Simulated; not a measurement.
# A hypothetical structure for CuPb2SO2

Starting from a made-up structure for CuPb2SO2, the aim is the relaxed cell, its shortest contacts and, where a second run follows, its electronic structure.

Main program and level: unnamed code; DFT, PBE, plane-wave PAW, files of the set soft_1, scalar-relativistic, ferromagnetic start, cell and ions relaxed at zero pressure; PAW set soft_1, in the first sound run; inputs show where later runs differ.

### 1. Starting point

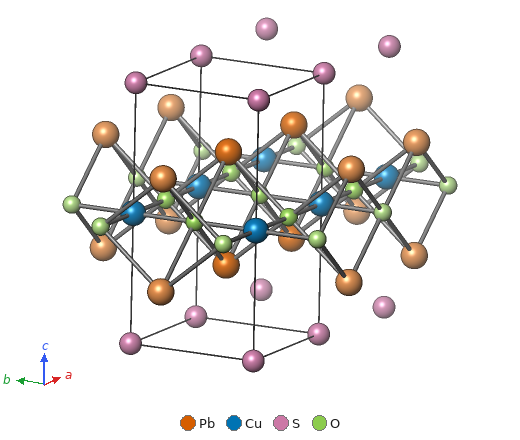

Start, viewed from a free direction; lead orange, copper blue, sulfur pink, oxygen green. 2×1×1 cells are drawn. Some periodic images of atoms are drawn too.

### 2. Relaxation of the guess

The guess takes its coordinates from another compound and its volume from a rule, so the cell and any free coordinates are relaxed together.

Input file input.yaml:

```yaml
crystal:
  lattice:
    - [4.004, 0.0, 0.0]
    - [0.0, 4.004, 0.0]
    - [0.0, 0.0, 7.714]
  atoms:
    - { symbol: Pb, position: [0.5, 0.5, 0.2831] }
    - { symbol: Pb, position: [0.5, 0.5, 0.7169] }
    - { symbol: Cu, position: [0.0, 0.0, 0.5], spin: 0.6 }
    - { symbol: S, position: [0.0, 0.0, 0.0] }
    - { symbol: O, position: [0.5, 0.0, 0.5] }
    - { symbol: O, position: [0.0, 0.5, 0.5] }
magnetization:
  spin_polarized: true
kpoints:
  mp_grid: { grid: [7, 7, 4] }
scf:
  occupations: { method: fermi_dirac, width: 0.05 }
hamiltonian:
  xc: pbe
  pseudopotentials: { kind: paw, paw: { folder: soft_1 } }
relax:
  f_tol: 0.015
  max_steps: 70
  cell: {}
output:
  forces: true
  stress: true
```

The run is started by

```console
dft run input.yaml --threads 4 --pin off --max-ram 10240MiB --backend cpu --events-out ev --progress --plain --runs-dir out
```

Numbers of over 12 decimals in the logs are rounded to 6 here.

The program printed:

```text
Engine: dft, aarch64-unknown-linux-gnu
Pseudopotentials: kind: paw
Pseudopotential: Pb, paw, valence charge 14, recommended cutoff 420 eV (normal), soft_1/Pb.paw
Pseudopotential: Cu, paw, valence charge 19, recommended cutoff 420 eV (normal), soft_1/Cu.paw
Pseudopotential: S, paw, valence charge 6, recommended cutoff 420 eV (normal), soft_1/S.paw
Pseudopotential: O, paw, valence charge 6, recommended cutoff 420 eV (normal), soft_1/O.paw
Functional definition: PBE
  parameter kappa = 0.804
  parameter beta = 0.066725
  exchange = pbe_x(kappa = kappa, mu = beta*pi^2/3)
  correlation = pbe_c(beta = beta)
Crystal: 6 atoms, lattice volume = 123.671 Å³
Basis set: ecut = 420 eV, 2417 PW (Γ), exchange–correlation on 54×54×108 points (8 copies of the dense FFT grid, shifted against one another)
Bands: 40, of which v1, the nominal top of the filled ones, is band 33 counted from 1 (32 counted from 0)
Symmetry: 16 space group operations
Space group: P4/mmm (ITA 123), of the structure as read, at distance tolerance 5.0e-5 Å
Magnetic group: BNS 123.339 (UNI 999), of the structure as read, at distance tolerance 5.0e-5 Å
k-points: 30 of 196
Non-local potential: Pb, projectors of the file, l = 0: 2, l = 1: 2, l = 2: 2, l = 3: 1
Non-local potential: Cu, projectors of the file, l = 0: 3, l = 1: 2, l = 2: 3, l = 3: 1
Non-local potential: S, projectors of the file, l = 0: 2, l = 1: 2, l = 2: 1
Non-local potential: O, projectors of the file, l = 0: 2, l = 1: 2, l = 2: 1
PAW form: soft (Blöchl's): semilocal exchange-correlation on the pseudo side does not see the compensation charge
PAW one-centre angular grid: Pb, 590 points (default); XC on 64 Gauss nodes
PAW one-centre angular grid: Cu, 590 points (default); XC on 64 Gauss nodes
PAW one-centre angular grid: S, 110 points (default); XC on 64 Gauss nodes
PAW one-centre angular grid: O, 110 points (default); XC on 64 Gauss nodes
Initial density: superposition of atomic densities (chi_scale 0.1, normalization cell, long waves kept (reshape's long-wave potential 0.12 eV rms))
Starting moments: Σ|m| = 0.6 μB on 1 of 6 sites
Initial wavefunctions: pseudopotential atomic-orbital guess
Functional: x = pbe(κ = 0.804, μ = 0.219515), c = pbe(β = 0.066725)
SCF iter   1: F=—  HF=-32481.045015 eV  |F-HF|=—  |Δ(HF+E_count)|=         —  Δρ=8.12e-2 (↑3.17e-2 ↓8.12e-2)  dr2=1.43e1  dr2_m=8.10e-1  M=0.027 μB ∫|m|=0.046 μB  β_m=0.30  ethr=3.10e-3  ⟨swp⟩=9.0  Hψ=10147  notcnv=0  defer=2
preconditioner: auto → Kerker (q_TF=auto, 2.451 Å⁻¹)  [metal: Δε(μ)=0.003 eV  Ē_g=13.334 eV  σ=0.050 eV  W_gap=0.02  n_scr=38 (ndim 8)  ℏωp=25.2 eV  f_vac=0.000  D(μ)=6.07/eV (n_scr^D=54)]
spin=Collinear: Kerker preconditioning applied to the charge; magnetization (m = ρ↑ − ρ↓) channel mixes plain (no charge-response kernel on spin).
SCF iter   2: F=—  HF=-32478.773290 eV  |F-HF|=—  |Δ(HF+E_count)|=    2.27e0  Δρ=2.38e-2 (↑2.38e-2 ↓2.37e-2)  dr2=4.53e0  dr2_m=2.17e-1  M=0.172 μB ∫|m|=0.181 μB  β_m=0.30  ethr=3.10e-3  ⟨swp⟩=2.4  Hψ=5205  notcnv=0  defer=106
SCF iter   3: F=—  HF=-32478.281220 eV  |F-HF|=—  |Δ(HF+E_count)|=   4.92e-1  Δρ=2.48e-2 (↑1.43e-2 ↓2.48e-2)  dr2=2.21e0  dr2_m=2.38e-1  M=0.014 μB ∫|m|=0.060 μB  β_m=0.30  ethr=3.10e-3  ⟨swp⟩=2.1  Hψ=3706  notcnv=0  defer=108
SCF iter   4: F=—  HF=-32477.934336 eV  |F-HF|=—  |Δ(HF+E_count)|=   3.47e-1  Δρ=2.43e-2 (↑2.43e-2 ↓1.19e-2)  dr2=9.81e-1  dr2_m=5.61e-2  M=0.114 μB ∫|m|=0.127 μB  β_m=0.30  ethr=3.10e-3  ⟨swp⟩=3.0  Hψ=3812  notcnv=0  defer=113
SCF iter   5: F=—  HF=-32478.029692 eV  |F-HF|=—  |Δ(HF+E_count)|=   9.54e-2  Δρ=1.86e-2 (↑4.64e-3 ↓1.86e-2)  dr2=4.54e-1  dr2_m=7.19e-2  M=0.032 μB ∫|m|=0.053 μB  β_m=0.30  ethr=1.51e-3  ⟨swp⟩=2.2  Hψ=5118  notcnv=0  defer=109
SCF iter   6: F=—  HF=-32477.917557 eV  |F-HF|=—  |Δ(HF+E_count)|=   1.12e-1  Δρ=7.27e-3 (↑5.61e-3 ↓7.27e-3)  dr2=3.63e-2  dr2_m=3.95e-2  M=0.025 μB ∫|m|=0.045 μB  β_m=0.30  ethr=6.99e-4  ⟨swp⟩=2.1  Hψ=3446  notcnv=0  defer=107
SCF iter   7: F=—  HF=-32477.891258 eV  |F-HF|=—  |Δ(HF+E_count)|=   2.63e-2  Δρ=4.26e-3 (↑4.26e-3 ↓3.80e-3)  dr2=3.18e-2  dr2_m=1.59e-2  M=0.044 μB ∫|m|=0.056 μB  β_m=0.30  ethr=5.58e-5  ⟨swp⟩=2.1  Hψ=4967  notcnv=0  defer=104
SCF iter   8: F=—  HF=-32477.907125 eV  |F-HF|=—  |Δ(HF+E_count)|=   1.59e-2  Δρ=5.10e-3 (↑2.67e-3 ↓5.10e-3)  dr2=1.30e-2  dr2_m=1.53e-2  M=0.015 μB ∫|m|=0.031 μB  β_m=0.30  ethr=4.89e-5  ⟨swp⟩=2.0  Hψ=3165  notcnv=0  defer=104
SCF iter   9: F=—  HF=-32477.912503 eV  |F-HF|=—  |Δ(HF+E_count)|=   5.38e-3  Δρ=4.84e-3 (↑1.02e-3 ↓4.84e-3)  dr2=1.56e-2  dr2_m=9.17e-3  M=0.011 μB ∫|m|=0.025 μB  β_m=0.30  ethr=2.00e-5  ⟨swp⟩=2.0  Hψ=3420  notcnv=0  defer=104
Mixer restart at iter 9: flushing history
spin-set hold released at iteration 9 (site moments contracting): the magnetisation degrees of freedom join the quasi-Newton model from the next iteration; the mixer history was flushed
SCF iter  10: F=—  HF=-32477.910730 eV  |F-HF|=—  |Δ(HF+E_count)|=   1.77e-3  Δρ=2.89e-3 (↑1.30e-3 ↓2.89e-3)  dr2=3.41e-3  dr2_m=4.82e-3  M=0.013 μB ∫|m|=0.022 μB  β_m=0.57  ethr=2.00e-5  ⟨swp⟩=1.0  Hψ=2419  notcnv=0  defer=104
SCF iter  11: F=—  HF=-32477.910806 eV  |F-HF|=—  |Δ(HF+E_count)|=   7.69e-5  Δρ=2.11e-3 (↑7.55e-4 ↓2.11e-3)  dr2=7.48e-3  dr2_m=5.45e-4  M=0.007 μB ∫|m|=0.012 μB  β_m=0.45  ethr=5.24e-6  ⟨swp⟩=2.0  Hψ=4298  notcnv=0  defer=104
SCF iter  12: F=—  HF=-32477.909509 eV  |F-HF|=—  |Δ(HF+E_count)|=   1.30e-3  Δρ=9.61e-4 (↑9.61e-4 ↓2.01e-4)  dr2=1.18e-3  dr2_m=2.02e-4  M=0.008 μB ∫|m|=0.012 μB  β_m=0.73  ethr=5.24e-6  ⟨swp⟩=2.0  Hψ=4287  notcnv=0  defer=104
SCF iter  13: F=—  HF=-32477.909769 eV  |F-HF|=—  |Δ(HF+E_count)|=   2.59e-4  Δρ=3.35e-4 (↑3.21e-4 ↓3.35e-4)  dr2=4.02e-4  dr2_m=8.56e-7  M=0.004 μB ∫|m|=0.005 μB  β_m=0.63  ethr=1.81e-6  ⟨swp⟩=2.0  Hψ=3172  notcnv=0  defer=104
SCF iter  14: F=—  HF=-32477.909718 eV  |F-HF|=—  |Δ(HF+E_count)|=   5.04e-5  Δρ=1.49e-4 (↑1.49e-4 ↓9.39e-5)  dr2=5.41e-5  dr2_m=1.12e-6  M=0.004 μB ∫|m|=0.005 μB  β_m=0.66  ethr=6.19e-7  ⟨swp⟩=2.0  Hψ=3357  notcnv=0  defer=104
SCF iter  15: F=—  HF=-32477.909463 eV  |F-HF|=—  |Δ(HF+E_count)|=   2.55e-4  Δρ=3.63e-5 (↑3.63e-5 ↓3.25e-5)  dr2=2.44e-5  dr2_m=1.45e-7  M=0.004 μB ∫|m|=0.005 μB  β_m=0.82  ethr=8.33e-8  ⟨swp⟩=2.0  Hψ=3063  notcnv=0  defer=104
SCF iter  16: F=—  HF=-32477.909465 eV  |F-HF|=—  |Δ(HF+E_count)|=   2.35e-6  Δρ=4.34e-5 (↑3.89e-5 ↓4.34e-5)  dr2=1.40e-5  dr2_m=6.88e-8  M=0.003 μB ∫|m|=0.004 μB  β_m=0.76  ethr=3.76e-8  ⟨swp⟩=1.3  Hψ=2342  notcnv=0  defer=104
[...]
SCF 3 converged in 16 iterations: F = -32478.584454 eV  dr2 = 6.15e-10
relax step   3: F+E_penalty+E_count = -32478.58445447 eV  Δ(F+E_penalty+E_count) = -2.500e-1 eV  max|allowed force component| = 1.170e-3 eV/Å  Δτ_max = 0.0904 Å  P = -1.007 GPa  Ω = 108.290 Å³  energy of the carried Pulay correction = +1.528e-2 eV  (16 SCF iters, dr2 threshold 6.00e-7 eV, accepted)
[...]
relax step   4: F+E_penalty+E_count = -32478.60719081 eV  Δ(F+E_penalty+E_count) = -2.274e-2 eV  max|allowed force component| = 2.153e-1 eV/Å  Δτ_max = 0.0366 Å  P = +0.301 GPa  Ω = 105.011 Å³  energy of the carried Pulay correction = +1.880e-2 eV  (9 SCF iters, dr2 threshold 6.00e-7 eV, accepted)
[...]
relax step   5: F+E_penalty+E_count = -32478.61306543 eV  Δ(F+E_penalty+E_count) = -5.875e-3 eV  max|allowed force component| = 2.023e-2 eV/Å  Δτ_max = 0.0276 Å  P = -0.016 GPa  Ω = 106.082 Å³  energy of the carried Pulay correction = +1.764e-2 eV  (9 SCF iters, dr2 threshold 6.00e-7 eV, accepted)
[...]
relax step   6: F+E_penalty+E_count = -32478.61321769 eV  Δ(F+E_penalty+E_count) = -1.523e-4 eV  max|allowed force component| = 1.110e-3 eV/Å  Δτ_max = 0.0025 Å  P = -0.008 GPa  Ω = 106.003 Å³  energy of the carried Pulay correction = +1.773e-2 eV  (8 SCF iters, dr2 threshold 2.56e-8 eV, accepted)
[...]
relax step   7: F+E_penalty+E_count = -32478.60495279 eV  Δ(F+E_penalty+E_count) = +8.265e-3 eV  max|allowed force component| = 1.377e-3 eV/Å  Δτ_max = 0.0000 Å  P = -0.126 GPa  Ω = 106.003 Å³  stress off target by 1.57e-1 GPa  SCF on the basis re-selected at this cell (its energy is not comparable with the rows above)  (9 SCF iters)
[...]
relax step   8: F+E_penalty+E_count = -32478.60524455 eV  Δ(F+E_penalty+E_count) = -2.918e-4 eV  max|allowed force component| = 1.899e-3 eV/Å  Δτ_max = 0.0006 Å  P = +0.010 GPa  Ω = 105.809 Å³  energy of the carried Pulay correction = +2.102e-4 eV  (7 SCF iters, dr2 threshold 6.14e-8 eV, accepted)
iter 1 solved again at ethr=4.34e-8 eV; its pass at ethr=3.10e-3 eV (dr2=2.82e-5 eV) is discarded
SCF iter   1: F=—  HF=-32478.605049 eV  |F-HF|=—  |Δ(HF+E_count)|=         —  Δρ=3.95e-6 (↑3.95e-6 ↓3.95e-6)  dr2=1.17e-8  dr2_m=4.09e-11  M=0.000 μB ∫|m|=0.000 μB  β_m=0.30  ethr=4.34e-8  ⟨swp⟩=4.4  Hψ=18256  notcnv=0
preconditioner: auto → Kerker (q_TF=auto, 2.515 Å⁻¹)  [metal: Δε(μ)=0.090 eV  Ē_g=13.337 eV  σ=0.050 eV  W_gap=0.41  n_scr=36 (ndim 8)  ℏωp=27.3 eV  f_vac=0.000  D(μ)=2.68/eV (n_scr^D=16)]
spin=Collinear: Kerker preconditioning applied to the charge; magnetization (m = ρ↑ − ρ↓) channel mixes plain (no charge-response kernel on spin).
SCF iter   2: F=—  HF=-32478.605054 eV  |F-HF|=—  |Δ(HF+E_count)|=   5.09e-6  Δρ=3.62e-6 (↑3.62e-6 ↓3.39e-6)  dr2=2.27e-8  dr2_m=2.94e-11  M=0.000 μB ∫|m|=0.000 μB  β_m=0.42  ethr=1.81e-11  ⟨swp⟩=3.2  Hψ=5041  notcnv=0
SCF iter   3: F=—  HF=-32478.605054 eV  |F-HF|=—  |Δ(HF+E_count)|=   5.38e-9  Δρ=1.84e-6 (↑1.77e-6 ↓1.84e-6)  dr2=3.40e-9  dr2_m=2.14e-11  M=0.000 μB ∫|m|=0.000 μB  β_m=0.53  ethr=1.81e-11  ⟨swp⟩=2.0  Hψ=3001  notcnv=0
SCF iter   4: F=—  HF=-32478.605054 eV  |F-HF|=—  |Δ(HF+E_count)|=   3.34e-9  Δρ=5.43e-7 (↑5.43e-7 ↓5.05e-7)  dr2=7.17e-10  dr2_m=1.15e-11  M=0.000 μB ∫|m|=0.000 μB  β_m=0.51  ethr=5.23e-12  ⟨swp⟩=2.0  Hψ=4268  notcnv=0
SCF iter   5: F=—  HF=-32478.605054 eV  |F-HF|=—  |Δ(HF+E_count)|=  1.60e-10  Δρ=4.19e-7 (↑2.80e-7 ↓4.19e-7)  dr2=3.55e-10  dr2_m=9.66e-12  M=0.000 μB ∫|m|=0.000 μB  β_m=0.75  ethr=1.10e-12  ⟨swp⟩=2.1  Hψ=3090  notcnv=0
SCF iter   6: F=—  HF=-32478.605054 eV  |F-HF|=—  |Δ(HF+E_count)|=  9.46e-11  Δρ=1.75e-7 (↑7.46e-8 ↓1.75e-7)  dr2=6.33e-11  dr2_m=6.26e-12  M=0.000 μB ∫|m|=0.000 μB  β_m=0.69  ethr=1.00e-12  ⟨swp⟩=2.0  Hψ=2540  notcnv=0
SCF iter   7: F=-32478.605054 eV  HF=-32478.605054 eV  |F-HF|=1.46e-11  |Δ(HF+E_count)|=    0.00e0  Δρ=1.38e-7 (↑1.38e-7 ↓4.79e-8)  dr2=1.70e-11  dr2_m=5.00e-12  M=0.000 μB ∫|m|=0.000 μB  ethr=1.00e-12  ⟨swp⟩=4.0  Hψ=7439  notcnv=0
the starting moments were not kept: the SCF closed with an absolute magnetisation of 1.6e-5 μB, where they sum to 0.6 μB in size (1 site). That is at most 0.1 of that sum.
SCF 9 converged in 7 iterations: F = -32478.605054 eV  dr2 = 1.70e-11
relax step   9: F+E_penalty+E_count = -32478.60505422 eV  Δ(F+E_penalty+E_count) = +1.903e-4 eV  max|allowed force component| = 1.883e-3 eV/Å  Δτ_max = 0.0000 Å  P = +0.007 GPa  Ω = 105.809 Å³  stress off target by 7.89e-3 GPa  SCF on the basis re-selected at this cell (its energy is not comparable with the rows above)  (7 SCF iters)
basis re-selected at this cell: Δ(F+E_penalty+E_count) = +1.903e-4 eV, ΔP = -0.002 GPa vs the last step (what re-selecting the basis moved, of the pressure what is left beyond the Pulay correction that the steps carried, after the strain that the cell walked since its last selection, with what the two solves' SCF thresholds leave and, on support functions, any second-order correction that the steps lacked; it is no m [...]
SCF converged after 7 iterations
Magnetization: 0.0000 μB (32.5000 up, 32.5000 down)
Absolute magnetization: 0.0000 μB (∫|ρ↑−ρ↓|, with the PAW one-centre terms)
Spin contamination: 0.0000 ħ² per cell (⟨S²⟩ above its minimum at these occupations)
Per-site moments (μB) at R_I (Å): [(4.905265818167962e-8, 1.085596), (4.9052658122934384e-8, 1.085596), (8.897163366075768e-6, 0.811047), (1.6871020333858e-6, 1.338369), (2.0453569925560485e-6, 0.811047), (2.045356992408036e-6, 0.811047)]
Free energy (F): -32478.605054 eV
Harris-Foulkes:  -32478.605054 eV  (|F-HF|=1.46e-11)
Internal energy: -32478.582707 eV  (E = F + TS)
E sigma→0 (E₀):  -32478.593881 eV
Entropy (-TS):   -0.022347 eV (-3.724 meV/atom)
Fermi energy:    9.598987 eV
--- Per-component energies (eV) ---
  E_band       = -534.999637
  E_kinetic    = 1278.898356
  E_local      = -10027.419475  (includes V_loc(G=0)·N_el)
  E_nonlocal   = 1640.603041
  E_hartree    = 4281.299827
  E_xc         = -712.685721
  E_vxc        = -629.791525  (∫ρ·V_xc dr)
  E_paw        = -23525.494379  (= ΣΔE_a)
  E_vpaw       = -1359.892654  (= ΣTr[D̂ρ^β])
  E_aug_tail   = 0.002621  (compensation charges beyond the density's cutoff)
  E_ewald      = -5413.786979
  E_smearing   = -0.022347  (= −TS)
  E_closure    = -0.000000  (closes the sum)
  Σ components = -32478.605054   (vs F -32478.605054, Δ=0.00e0)
--- Forces (eV/Å), atoms counted from 1 ---
  atom   1  Pb     0.00000000     0.00000000    -0.00188307
  atom   2  Pb     0.00000000     0.00000000     0.00188307
  atom   3  Cu    -0.00000000     0.00000000     0.00000000
  atom   4  S      0.00000000     0.00000000     0.00000000
  atom   5  O      0.00000000     0.00000000     0.00000000
  atom   6  O      0.00000000     0.00000000     0.00000000
  max |Σ_I F_I| component: 2.17e-19 eV/Å
--- Stress (GPa, compression-positive) ---
        0.007887       0.000000       0.000000
        0.000000       0.007887       0.000000
        0.000000       0.000000       0.006171
  P = ⅓ Tr σ = 0.0073 GPa (0.073 kbar)
--- Relaxed structure (7 steps of the walk, 7 accepted, 2 SCFs on fresh bases) ---
  F+E_penalty+E_count = -32478.60505422 eV   max|allowed force component| = 1.883e-3 eV/Å   (the final SCF, on the basis selected at the relaxed cell)
  cell:  # Å, volume = 105.8088 Å³
    - [3.932349, 0, 0.0]
    - [0, 3.932349, 0.0]
    - [0.0, 0.0, 6.842546]
  atoms:
    - { symbol: Pb, position: [0.5, 0.5, 0.244341] }
    - { symbol: Pb, position: [0.5, 0.5, 0.755659] }
    - { symbol: Cu, position: [0, 0, 0.5] }
    - { symbol: S, position: [0, 0, 0.0] }
    - { symbol: O, position: [0.5, 0, 0.5] }
    - { symbol: O, position: [0, 0.5, 0.5] }
```

Run time: 71 s. Hardware: 4 threads of Arm Neoverse V2, shared host; peak memory 0.58 GiB; 3.9 min of CPU time.

The steps of the relaxation:

| step | energy less that of the first step (eV) | largest force component (eV/Å) | pressure (GPa) | volume (Å³) |
| --- | --- | --- | --- | --- |
| 1 | 0.0000 | 1.0520 | -3.44 | 123.67 |
| 2 | -0.4249 | 0.1285 | -4.79 | 117.56 |
| 3 | -0.6750 | 0.0012 | -1.01 | 108.29 |
| 4 | -0.6977 | 0.2153 | 0.30 | 105.01 |
| 5 | -0.7036 | 0.0202 | -0.02 | 106.08 |
| 6 | -0.7038 | 0.0011 | -0.01 | 106.00 |
| 7* | -0.6955 | 0.0014 | -0.13 | 106.00 |
| 8 | -0.6958 | 0.0019 | 0.01 | 105.81 |
| 9* | -0.6956 | 0.0019 | 0.01 | 105.81 |

Relaxation steps marked * repeat the geometry before them on a plane-wave basis chosen anew for their cell, so energy and pressure can jump there.

The run keeps the 16 symmetry operations that it works with, so distortions that break them were not tested.

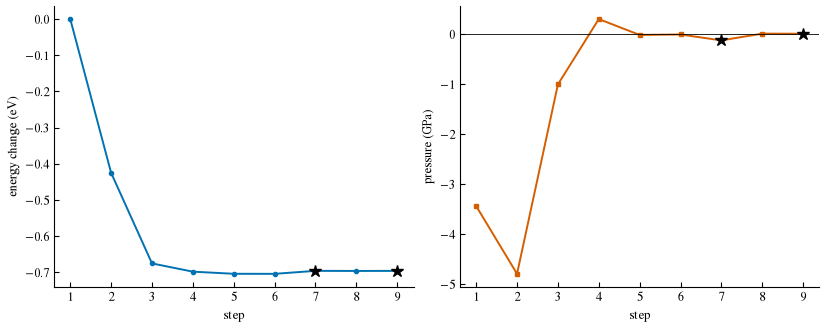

Energy and pressure along the relaxation. Stars mark steps on a basis chosen anew.

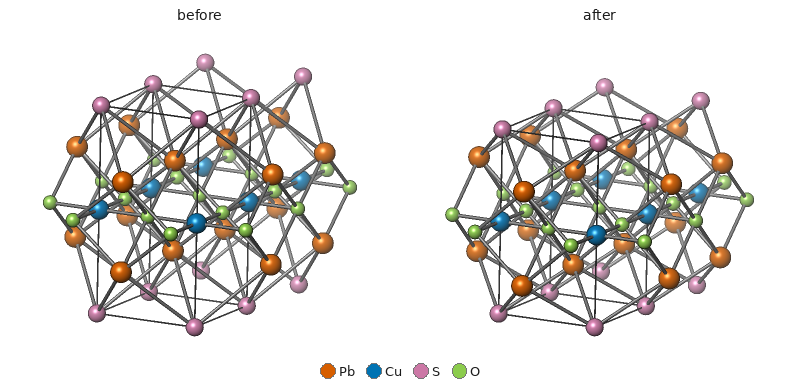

Before and after, at one scale.

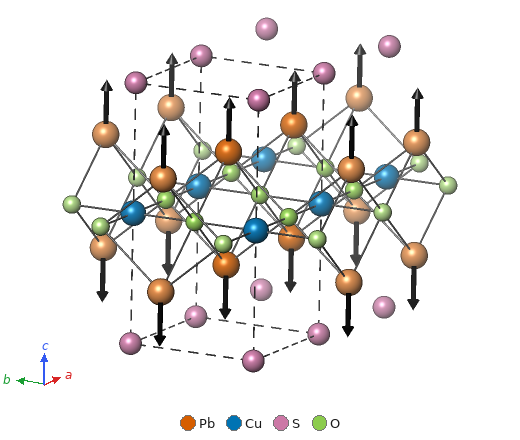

Displacements in the relaxation, exaggerated, measured against the changing cell; the longest in the cell stands for 0.27 Å. 2×1×1 cells are drawn. Some periodic images of atoms are drawn too.

| conventional cell, symmetrised | before | after | change |
| --- | --- | --- | --- |
| a (Å) | 4.004 | 3.932 | -1.8 % |
| b (Å) | 4.004 | 3.932 | -1.8 % |
| c (Å) | 7.714 | 6.843 | -11.3 % |
| volume (Å³/atom) | 20.61 | 17.63 | -14.4 % |

The atoms that moved most (Å, as changes of fractional coordinates times the final cell):

| atom | dx | dy | dz | length |
| --- | --- | --- | --- | --- |
| Pb2 | 0.000 | 0.000 | 0.265 | 0.265 |
| Pb1 | 0.000 | 0.000 | -0.265 | 0.265 |

The relaxed structure:

```cif
data_structure
_symmetry_space_group_name_H-M 'P 1'
_symmetry_Int_Tables_number 1
_cell_length_a 3.9323
_cell_length_b 3.9323
_cell_length_c 6.8425
_cell_angle_alpha 90.000
_cell_angle_beta 90.000
_cell_angle_gamma 90.000
_cell_volume 105.81
loop_
_atom_site_label
_atom_site_type_symbol
_atom_site_fract_x
_atom_site_fract_y
_atom_site_fract_z
_atom_site_occupancy
Pb1 Pb 0.50000 0.50000 0.24434 1
Pb2 Pb 0.50000 0.50000 0.75566 1
Cu3 Cu 0.00000 0.00000 0.50000 1
S4 S 0.00000 0.00000 0.00000 1
O5 O 0.50000 0.00000 0.50000 1
O6 O 0.00000 0.50000 0.50000 1
```

This step gave:

* free energy: -32478.6051 eV
* energy at zero smearing: -32478.5939 eV
* smearing term TS: 0.02235 eV
* Fermi energy: 9.599 eV
* electrons: 65
* symmetry operations: 16
* pressure: 0.007315 GPa

The shortest distance of each pair, which need not be the same contact before and after:

| pair | guess (Å) | relaxed (Å) |
| --- | --- | --- |
| Cu–O | 2.002 | 1.966 |
| O–Pb | 2.609 | 2.632 |
| O–O | 2.831 | 2.781 |
| Pb–S | 3.576 | 3.245 |
| Cu–Pb | 3.289 | 3.285 |

The relaxation ends with a largest force component of 0.0019 eV/Å and a pressure of 0.01 GPa. No moment survives the cycle: this start ends non-magnetic.

[end of part 1 of 2]

[Logs are printed without paths, hosts, clocks, repeated set-up lines and the standing remarks that a program may print on its own settings, such as how far it seeks lower states.]

[Hosts, paths, dates, database ids (printed as entryN), source tags and the programs' standing remarks are cut or masked in the printed files.]
